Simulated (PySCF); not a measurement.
# C₇H₁₀: a tour of settings

Aim: see how C₇H₁₀ (`C=C1C=C1CCC`) answers to the choice of functional, basis, grid and SCF options.

Computed with PySCF 2.14.0, with density-fitted response routines of our own, on a single molecule, in the gas phase or a continuum. Atoms count from 0, in the outputs and in this text.

1 further run of the same task is left out (set aside as unsound or not needed).

## (1) The molecule as given

17 atoms, charge 0, multiplicity 1; geometry from: GFN2-xTB.

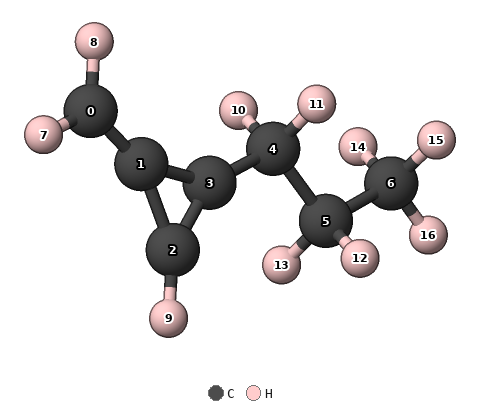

The starting geometry (carbon dark grey, hydrogen pink), atoms numbered; sticks join atoms by distance.

## (2) Indirect couplings: PBE0/def2-SVPD in chloroform

Job settings and geometry (Å):

```
{"job": {"kind": "j", "xc": "PBE0", "basis": "def2-SVPD", "solvent": "chloroform", "grid": 1, "scf": {"conv": 1e-06}}, "charge": 0, "multiplicity": 1}
C      3.472147     0.728791    -0.131682
C      2.385974     0.001774    -0.030723
C      1.688891    -1.263633     0.085208
C      0.946646    -0.163339     0.053314
C     -0.373749     0.472648     0.080598
C     -1.512795    -0.540953     0.204173
C     -2.868728     0.151931     0.231060
H      4.450479     0.279767    -0.153376
H      3.426305     1.802587    -0.197360
H      1.747454    -2.323019     0.149855
H     -0.403925     1.176205     0.919848
H     -0.494026     1.063809    -0.833864
H     -1.469180    -1.233593    -0.639155
H     -1.377579    -1.121801     1.119075
H     -2.931261     0.834354     1.076227
H     -3.022633     0.723049    -0.682150
H     -3.671020    -0.576547     0.318878
```

Level: PBE0/def2-SVPD indirect spin-spin coupling, non-relativistic, IEF-PCM chloroform.

Command:

```console
$ OMP_NUM_THREADS=1 python probes_run.py task.json out
```

One launch serves the whole session: the jobs run in the order shown.

Log:

```text
final grid: 60984 points
cycle   1  E = -272.0900394916  dE =  9.268e-01  |g| = 4.225e-01  |ddm| = 7.125e+00
cycle   2  E = -272.0809788049  dE =  9.061e-03  |g| = 4.718e-01  |ddm| = 1.787e+00
cycle   3  E = -272.1407012172  dE = -5.972e-02  |g| = 6.433e-02  |ddm| = 8.040e-01
cycle   4  E = -272.1416666647  dE = -9.654e-04  |g| = 2.633e-02  |ddm| = 1.751e-01
cycle   5  E = -272.1418511713  dE = -1.845e-04  |g| = 6.376e-03  |ddm| = 5.209e-02
cycle   6  E = -272.1418607213  dE = -9.550e-06  |g| = 1.367e-03  |ddm| = 1.223e-02
cycle   7  E = -272.1418611350  dE = -4.137e-07  |g| = 4.925e-04  |ddm| = 3.480e-03
converged SCF energy = -272.1418611350

Indirect spin-spin couplings (Hz)
  i      j    bonds     total        FC       PSO       DSO        SD
  0 C    1 C    1    234.507   240.492    -6.177     0.191         -
  0 C    2 C    2     -2.800    -1.627    -1.060    -0.113         -
  0 C    3 C    2     -3.397    -2.299    -1.004    -0.095         -
  0 C    4 C    3     -1.365    -1.327     0.009    -0.047         -
  0 C    5 C    4      0.250     0.251     0.050    -0.050         -
  0 C    7 H    1    200.577   198.908     1.007     0.662         -
  0 C    8 H    1    199.882   198.205     1.009     0.668         -
  0 C    9 H    3     -2.740    -2.301    -0.013    -0.426         -
  0 C   10 H    4      0.524     0.604     0.031    -0.111         -
  0 C   11 H    4      0.522     0.602     0.031    -0.111         -
  1 C    2 C    1     62.867    64.758    -2.083     0.192         -
  1 C    3 C    1     60.728    62.605    -2.102     0.225         -
  1 C    4 C    2     -0.105     0.128    -0.191    -0.042         -
  1 C    5 C    3      7.820     7.894    -0.021    -0.053         -
  1 C    6 C    4      1.046     1.060     0.032    -0.046         -
  1 C    7 H    2     -6.135    -4.702    -0.995    -0.438         -
  1 C    8 H    2     -5.553    -4.117    -1.005    -0.430         -
  1 C    9 H    2      3.042     3.369     0.306    -0.633         -
  1 C   10 H    3      0.668     0.751     0.011    -0.095         -
  1 C   11 H    3      0.659     0.743     0.011    -0.095         -
  1 C   12 H    4     -0.392    -0.279     0.067    -0.180         -
  1 C   13 H    4     -0.391    -0.277     0.067    -0.180         -
  1 C   16 H    5      0.425     0.488     0.139    -0.202         -
  2 C    3 C    1    120.008   126.347    -6.529     0.189         -
  2 C    4 C    2     -5.302    -4.648    -0.574    -0.079         -
  2 C    5 C    3      6.655     6.725    -0.070     0.000         -
  2 C    6 C    4     -0.272    -0.243     0.018    -0.047         -
  2 C    7 H    3      6.673     6.967    -0.065    -0.229         -
  2 C    8 H    3     13.890    14.477    -0.065    -0.522         -
  2 C    9 H    1    285.898   286.352    -1.250     0.796         -
  2 C   10 H    3     10.171    10.335     0.234    -0.398         -
  2 C   11 H    3     10.160    10.323     0.234    -0.398         -
  2 C   12 H    4     -0.322    -0.243    -0.179     0.099         -
  2 C   13 H    4     -0.322    -0.243    -0.179     0.100         -
  2 C   16 H    5     -0.306    -0.243     0.102    -0.166         -
  3 C    4 C    1    123.317   124.770    -1.719     0.266         -
  3 C    5 C    2     -3.841    -3.765    -0.123     0.047         -
  3 C    6 C    3     13.077    13.091     0.030    -0.044         -
  3 C    7 H    3     13.412    13.947    -0.062    -0.473         -
  3 C    8 H    3      6.650     6.911    -0.090    -0.172         -
  3 C    9 H    2     -3.973    -3.034    -0.168    -0.771         -
  3 C   10 H    2    -16.381   -16.242    -0.176     0.037         -
  3 C   11 H    2    -16.390   -16.252    -0.176     0.037         -
  3 C   12 H    3      3.111     3.164    -0.209     0.156         -
  3 C   13 H    3      3.128     3.181    -0.210     0.157         -
  3 C   14 H    4     -0.485    -0.444     0.101    -0.142         -
  3 C   15 H    4     -0.484    -0.442     0.101    -0.143         -
  3 C   16 H    4      1.996     2.060     0.163    -0.228         -
  4 C    5 C    1     73.546    73.563    -0.232     0.215         -
  4 C    6 C    2     -1.267    -1.115    -0.162     0.011         -
  4 C    7 H    4      0.704     0.806     0.182    -0.284         -
  4 C    8 H    4      1.530     1.543     0.029    -0.042         -
  4 C    9 H    3      0.886     1.125     0.093    -0.333         -
  4 C   10 H    1    164.456   162.777     0.753     0.926         -
  4 C   11 H    1    164.347   162.666     0.754     0.926         -
  4 C   12 H    2     -7.577    -7.572     0.084    -0.090         -
  4 C   13 H    2     -7.590    -7.585     0.084    -0.089         -
  4 C   14 H    3      3.065     3.040    -0.024     0.050         -
  4 C   15 H    3      3.077     3.051    -0.024     0.050         -
  4 C   16 H    3     13.814    13.936     0.288    -0.410         -
  5 C    6 C    1     73.756    73.716    -0.133     0.173         -
  5 C    7 H    5      0.608     0.657     0.150    -0.199         -
  5 C    9 H    4      0.388     0.383     0.036    -0.031         -
  5 C   10 H    2     -7.384    -7.390     0.121    -0.115         -
  5 C   11 H    2     -7.394    -7.400     0.121    -0.115         -
  5 C   12 H    1    161.923   160.281     0.766     0.877         -
  5 C   13 H    1    161.799   160.155     0.766     0.877         -
  5 C   14 H    2     -7.439    -7.429     0.177    -0.187         -
  5 C   15 H    2     -7.442    -7.433     0.177    -0.186         -
  5 C   16 H    2     -5.941    -5.927     0.191    -0.205         -
  6 C   10 H    3      2.613     2.605    -0.007     0.015         -
  6 C   11 H    3      2.607     2.599    -0.006     0.014         -
  6 C   12 H    2     -7.124    -7.084     0.171    -0.210         -
  6 C   13 H    2     -7.131    -7.092     0.170    -0.210         -
  6 C   14 H    1    156.377   154.704     1.037     0.635         -
  6 C   15 H    1    156.349   154.677     1.038     0.635         -
  6 C   16 H    1    156.470   154.804     1.063     0.603         -
  7 H    8 H    2     -5.463    -4.870     2.980    -3.573         -
  7 H    9 H    4      2.242     2.486     0.551    -0.795         -
  7 H   10 H    5     -0.340    -0.046     0.669    -0.963         -
  7 H   11 H    5     -0.341    -0.047     0.669    -0.963         -
  7 H   12 H    6     -0.234    -0.038     0.492    -0.687         -
  7 H   13 H    6     -0.233    -0.038     0.491    -0.687         -
  7 H   14 H    7     -0.159    -0.007     0.414    -0.567         -
  7 H   15 H    7     -0.159    -0.007     0.415    -0.567         -
  8 H    9 H    4      0.699     1.371     1.187    -1.860         -
  8 H   10 H    5     -0.262    -0.288    -0.110     0.137         -
  8 H   11 H    5     -0.262    -0.288    -0.109     0.135         -
  8 H   12 H    6     -0.195    -0.019     0.468    -0.644         -
  8 H   13 H    6     -0.195    -0.019     0.468    -0.644         -
  9 H   10 H    4     -2.857    -2.383     1.067    -1.541         -
  9 H   11 H    4     -2.862    -2.388     1.067    -1.541         -
  9 H   14 H    6     -0.179     0.003     0.543    -0.725         -
  9 H   15 H    6     -0.179     0.003     0.544    -0.726         -
 10 H   11 H    2    -19.125   -18.824     1.631    -1.931         -
 10 H   12 H    3      8.941     9.747     1.950    -2.756         -
 10 H   13 H    3      2.705     2.763     0.286    -0.344         -
 10 H   14 H    4      0.196    -0.175    -0.971     1.341         -
 10 H   15 H    4     -0.263    -0.136     0.369    -0.496         -
 10 H   16 H    4     -0.564    -0.164     1.104    -1.504         -
 11 H   12 H    3      2.715     2.772     0.284    -0.342         -
 11 H   13 H    3      8.928     9.735     1.950    -2.757         -
 11 H   14 H    4     -0.264    -0.136     0.372    -0.500         -
 11 H   15 H    4      0.200    -0.170    -0.969     1.339         -
 11 H   16 H    4     -0.564    -0.164     1.104    -1.504         -
 12 H   13 H    2    -13.287   -12.929     1.727    -2.085         -
 12 H   14 H    3      9.866    10.704     2.030    -2.869         -
 12 H   15 H    3      2.961     3.080     0.403    -0.522         -
 12 H   16 H    3      2.432     2.553     0.398    -0.519         -
 13 H   14 H    3      2.963     3.082     0.402    -0.521         -
 13 H   15 H    3      9.862    10.701     2.030    -2.869         -
 13 H   16 H    3      2.428     2.549     0.398    -0.519         -
 14 H   15 H    2    -13.458   -12.959     2.143    -2.642         -
 14 H   16 H    2    -13.872   -13.343     2.203    -2.732         -
 15 H   16 H    2    -13.883   -13.354     2.203    -2.733         -
```

It took 61 s on 1 thread, shared host.

This basis has no tight s functions, so the Fermi-contact terms are rough.

A choice of the couplings up to four bonds, sorted by the number of bonds, with means over like pairs; isotopes 13C, 1H:

```csv
pair,bonds,J (Hz),Fermi contact (Hz),dihedral (°)
C2–H9,1,285.9,286.4,–
C0–C1,1,234.5,240.5,–
C0–H7,1,200.6,198.9,–
C0–H8,1,199.9,198.2,–
C4–H10,1,164.4,162.7,–
C5–H12,1,161.9,160.2,–
C6–H14,1,156.4,154.7,–
C3–C4,1,123.3,124.8,–
C2–C3,1,120.0,126.3,–
H10–H11,2,-19.1,-18.8,–
C3–H10,2,-16.4,-16.2,–
H14–H15,2,-13.7,-13.2,–
H12–H13,2,-13.3,-12.9,–
C4–H12,2,-7.6,-7.6,–
C5–H10,2,-7.4,-7.4,–
C6–H12,2,-7.1,-7.1,–
C5–H14,2,-6.9,-6.9,–
C1–H7,2,-6.1,-4.7,–
C2–H8,3,13.9,14.5,-180
C3–H7,3,13.4,13.9,180
C3–C6,3,13.1,13.1,180
C2–H10,3,10.2,10.3,122
H10–H12,3,8.9,9.7,180
C1–C5,3,7.8,7.9,-180
C2–H7,3,6.7,7.0,0
C2–C5,3,6.7,6.7,0
C4–H14,3,6.7,6.7,–
H9–H10,4,-2.9,-2.4,–
H7–H9,4,2.2,2.5,–
C4–H8,4,1.5,1.5,–
C1–C6,4,1.0,1.1,–
```

The spin-dipole term was not solved, so all couplings lack that part.

## (3) Excited states and response: PBE/cc-pVDZ in chloroform

Same as in step 2 but for these lines:

```diff
@@ -1,2 +1,2 @@
-{"job": {"kind": "j", "xc": "PBE0", "basis": "def2-SVPD", "solvent": "chloroform", "grid": 1, "scf": {"conv": 1e-06}}, "charge": 0, "multiplicity": 1}
+{"job": {"kind": "uv", "xc": "PBE", "basis": "cc-pVDZ", "solvent": "chloroform", "nstates": 6, "ntriplets": 2, "tda": true, "scf": {"conv": 1e-06, "aux": "def2-qzvpp-jkfit"}}, "charge": 0, "multiplicity": 1}
 C      3.472147     0.728791    -0.131682
```

Level: TDA PBE/cc-pVDZ, vertical, IEF-PCM chloroform (non-equilibrium linear response), core orbitals frozen in the response.

Log:

```text
final grid: 132176 points
cycle   1  E = -272.1806604802  dE =  7.922e-01  |g| = 6.080e-01  |ddm| = 8.386e+00
cycle   2  E = -272.0692580072  dE =  1.114e-01  |g| = 8.742e-01  |ddm| = 2.897e+00
cycle   3  E = -272.2833988464  dE = -2.141e-01  |g| = 1.493e-01  |ddm| = 1.628e+00
cycle   4  E = -272.2894629686  dE = -6.064e-03  |g| = 3.805e-02  |ddm| = 3.099e-01
cycle   5  E = -272.2898123884  dE = -3.494e-04  |g| = 1.664e-02  |ddm| = 7.985e-02
cycle   6  E = -272.2898806037  dE = -6.822e-05  |g| = 2.918e-03  |ddm| = 2.781e-02
cycle   7  E = -272.2898819719  dE = -1.368e-06  |g| = 1.847e-03  |ddm| = 6.442e-03
cycle   8  E = -272.2898828618  dE = -8.899e-07  |g| = 3.485e-04  |ddm| = 3.191e-03
converged SCF energy = -272.2898828618

Static polarisability (au): isotropic 92.510, principal 56.692 92.842 127.996

Singlet excitations
state   eV       nm        f      main configurations
  1   4.3585    284.5   0.03396   H->L 0.94
  2   5.8466    212.1   0.00108   H-1->L 0.97
  3   5.9071    209.9   0.00059   H->L+2 0.97
  4   6.7903    182.6   0.00683   H->L+3 0.99
  5   6.9645    178.0   0.00230   H->L+4 0.98
  6   7.0421    176.1   0.01861   H->L+5 0.93

Triplet excitations (Tamm-Dancoff, eV): 3.3754 4.9386
```

It took 42 s on 1 thread, shared host.

The orbitals next to the gap, with their largest atomic shares:

| orbital | eV | atoms |
| --- | --- | --- |
| HOMO−3 | -7.95 | C4 18 %, C2 18 %, C5 16 % |
| HOMO−2 | -7.88 | C5 28 %, C6 15 %, H13 11 % |
| HOMO−1 | -6.61 | C1 30 %, C3 17 %, C2 14 % |
| HOMO | -4.75 | C0 51 %, C1 19 %, C2 15 % |
| LUMO | -0.92 | C2 44 %, C3 42 %, C4 4 % |
| LUMO+1 | 1.02 | C1 41 %, C0 35 %, C2 8 % |
| LUMO+2 | 1.15 | H10 13 %, H11 13 %, H14 10 % |

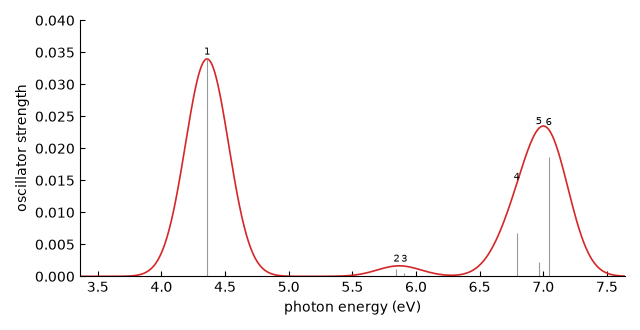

Absorption spectrum from the 6 singlet states computed; above the last one it falls off for lack of states. Lines are broadened to a width of 0.40 eV (Gaussian).

Further results of this job:

```
           property  computed
  dipole moment (D)      3.19
polarisability (Å³)     13.71
 HOMO–LUMO gap (eV)      3.83
      −ε(HOMO) (eV)      4.75
```

## (4) NMR shieldings: PBE0/def2-SVPD

Same as in step 3 but for these lines:

```diff
@@ -1,2 +1,2 @@
-{"job": {"kind": "uv", "xc": "PBE", "basis": "cc-pVDZ", "solvent": "chloroform", "nstates": 6, "ntriplets": 2, "tda": true, "scf": {"conv": 1e-06, "aux": "def2-qzvpp-jkfit"}}, "charge": 0, "multiplicity": 1}
+{"job": {"kind": "nmr", "xc": "PBE0", "basis": "def2-SVPD", "pop": true}, "charge": 0, "multiplicity": 1}
 C      3.472147     0.728791    -0.131682
```

Method: GIAO PBE0/def2-SVPD NMR shielding, non-relativistic, gas phase.

Log:

```text
coarse grid: 13808 points
cycle   1  E = -272.0371042019  dE =  9.333e-01  |g| = 4.402e-01  |ddm| = 7.112e+00
cycle   2  E = -272.0207215575  dE =  1.638e-02  |g| = 5.151e-01  |ddm| = 1.799e+00
cycle   3  E = -272.0926959850  dE = -7.197e-02  |g| = 8.048e-02  |ddm| = 8.851e-01
cycle   4  E = -272.0942580024  dE = -1.562e-03  |g| = 3.045e-02  |ddm| = 2.117e-01
cycle   5  E = -272.0945076953  dE = -2.497e-04  |g| = 8.084e-03  |ddm| = 6.287e-02
cycle   6  E = -272.0945231539  dE = -1.546e-05  |g| = 1.469e-03  |ddm| = 1.517e-02
cycle   7  E = -272.0945236518  dE = -4.979e-07  |g| = 4.180e-04  |ddm| = 3.889e-03
final grid: 132176 points
cycle   8  E = -272.1373796748  dE = -3.734e-05  |g| = 7.613e-03  |ddm| = 1.553e-01
cycle   9  E = -272.1373784421  dE =  1.233e-06  |g| = 7.967e-03  |ddm| = 2.864e-02
cycle  10  E = -272.1373956592  dE = -1.722e-05  |g| = 8.287e-04  |ddm| = 1.315e-02
cycle  11  E = -272.1373958257  dE = -1.665e-07  |g| = 2.192e-04  |ddm| = 1.724e-03
cycle  12  E = -272.1373958354  dE = -9.691e-09  |g| = 1.032e-04  |ddm| = 5.599e-04
cycle  13  E = -272.1373958380  dE = -2.631e-09  |g| = 1.573e-05  |ddm| = 2.117e-04
cycle  14  E = -272.1373958381  dE = -4.525e-11  |g| = 7.396e-06  |ddm| = 4.076e-05
converged SCF energy = -272.1373958381

GIAO shielding tensors (ppm)
atom      isotropic    diamagn.    paramagn.     s11        s22        s33       span
  0 C      140.303     312.271    -171.968     81.940    147.378    191.590    109.650
  1 C       74.592     219.516    -144.924    -38.645     48.596    213.825    252.470
  2 C       72.766     228.955    -156.190    -25.947     48.088    196.156    222.103
  3 C       47.290     242.065    -194.775    -64.993     24.821    182.041    247.034
  4 C      163.916     279.561    -115.645    148.165    161.571    182.012     33.847
  5 C      170.988     263.551     -92.563    161.815    171.077    180.071     18.256
  6 C      179.817     256.417     -76.601    169.976    175.307    194.166     24.190
  7 H       28.288      28.547      -0.259     25.144     27.598     32.122      6.978
  8 H       28.258      36.025      -7.768     25.147     27.852     31.774      6.627
  9 H       24.256      44.725     -20.468     21.390     25.141     26.238      4.849
 10 H       29.265      35.711      -6.446     24.769     28.909     34.117      9.347
 11 H       29.265      36.476      -7.211     24.773     28.903     34.119      9.346
 12 H       30.009      35.680      -5.671     25.099     29.852     35.077      9.977
 13 H       30.011      35.077      -5.066     25.099     29.858     35.076      9.977
 14 H       30.824      27.631       3.193     26.867     28.907     36.699      9.832
 15 H       30.825      28.356       2.469     26.867     28.908     36.700      9.833
 16 H       30.493      20.097      10.396     25.914     27.969     37.595     11.680
```

Run time: 96 s. Hardware: 1 thread, shared host.

Shifts follow as δ = σ(reference) − σ, with reference shieldings (ppm) from runs at the same level and on the same kind of geometry: 1H TMS 31.88, 13C TMS 194.1. The references are single molecules in the gas phase. Atoms listed in one row are averaged.

```
        atoms                         environment  σ (ppm)  δ (ppm)
           C3     fully substituted alkene carbon     47.3    146.9
           C2                           alkene CH     72.8    121.4
           C1     fully substituted alkene carbon     74.6    119.6
           C0                terminal =CH2 carbon    140.3     53.8
           C4                     allylic sp3 CH2    163.9     30.2
           C5                             sp3 CH2    171.0     23.2
           C6                       methyl carbon    179.8     14.3
           H9            hydrogen on an alkene CH    24.26     7.62
           H8  hydrogen on a terminal =CH2 carbon    28.26     3.62
           H7  hydrogen on a terminal =CH2 carbon    28.29     3.59
     H10, H11      hydrogen on an allylic sp3 CH2    29.27     2.61
     H12, H13              hydrogen on an sp3 CH2    30.01     1.87
H14, H15, H16         hydrogen on a methyl carbon    30.71     1.16
```

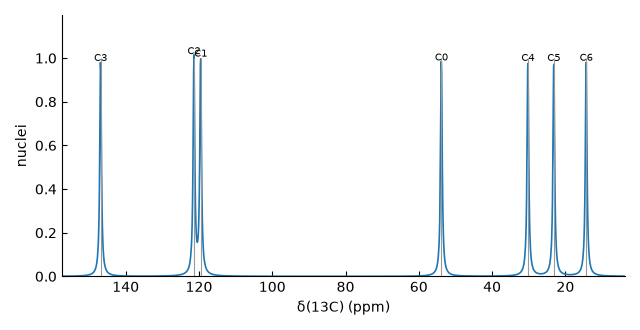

13C lines at the computed shifts, without couplings. Lines are broadened to a width of 0.53 ppm (Lorentzian).

Charges from the same density, by scheme (e):

| atoms | IAO | Hirshfeld | ESP fit |
| --- | --- | --- | --- |
| C0 | -0.47 | -0.19 | -0.85 |
| C1 | 0.04 | -0.02 | 0.32 |
| C2 | -0.16 | -0.04 | -0.26 |
| C3 | 0.06 | 0.04 | -0.03 |
| C4 | -0.28 | -0.05 | -0.08 |
| C5 | -0.24 | -0.06 | 0.28 |
| C6 | -0.42 | -0.11 | -0.38 |

Hirshfeld charges:

C0 -0.19; C1 -0.02; C2 -0.04; C3 0.04; C4 -0.05; C5 -0.06; C6 -0.11; H7 0.03; H8 0.02; H9 0.08; H10 0.06; H11 0.06; H12 0.04; H13 0.04; H14 0.04; H15 0.04; H16 0.04

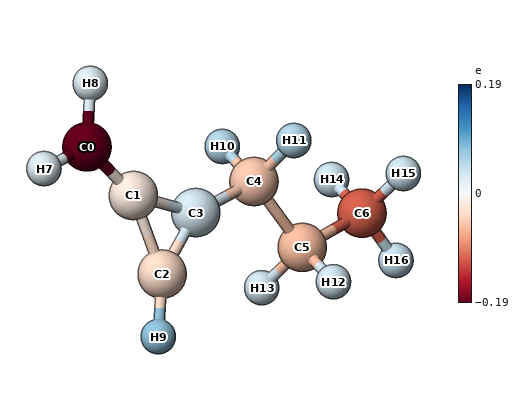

Hirshfeld charges, as colours on the atoms.

Mulliken charges and Mayer bond orders break down with diffuse functions, so they are left out here.

With diffuse functions Mulliken charges and Mayer bond orders lose their meaning; the other schemes are steadier.

Ring of atoms C1, C2, C3: NICS(0) -24.1, NICS(1) -8.1, NICS(1)zz -13.0 ppm (means of both faces).

In rings of three or four atoms NICS is ruled by the nearby σ bonds, so it says little on aromaticity.

Orbitals, density, ELF and potential are computed afterwards from the orbital file.

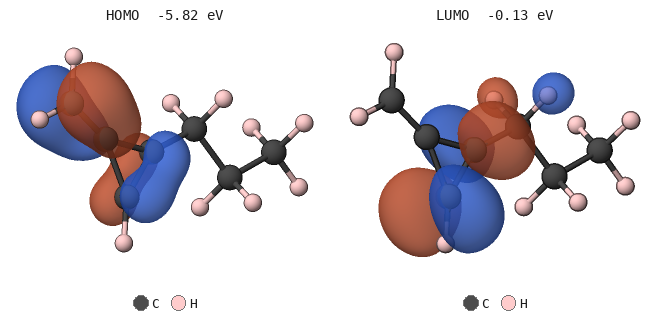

PBE0/def2-SVPD orbitals near the gap, drawn at the value that encloses 70 % of each; the two colours are the two signs.

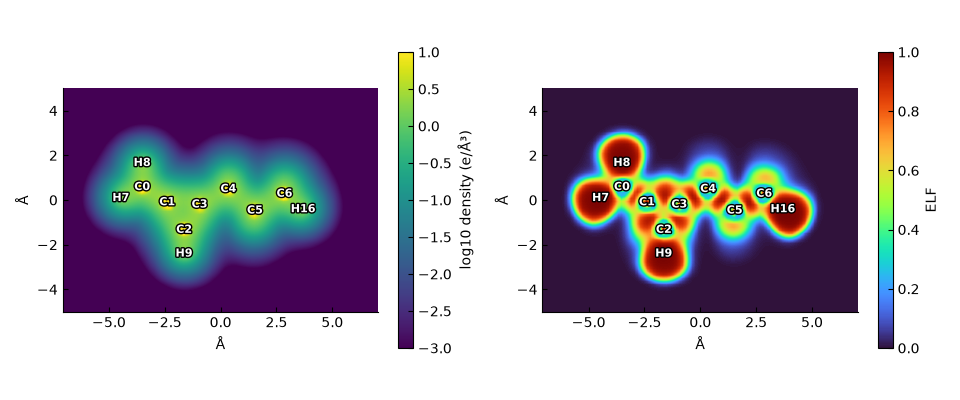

Density (left) and ELF (right) in a plane through or near 11 of the atoms.

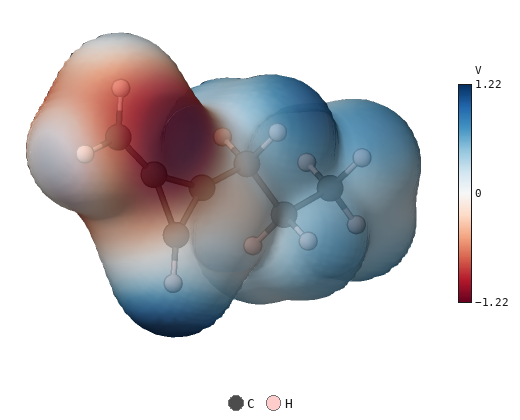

Electrostatic potential on the surface of density 0.002 e/bohr³; red is low, blue high. It runs from -1.22 V near C0 to 1.16 V near H9.

(Part 1 of 2 ends here.)
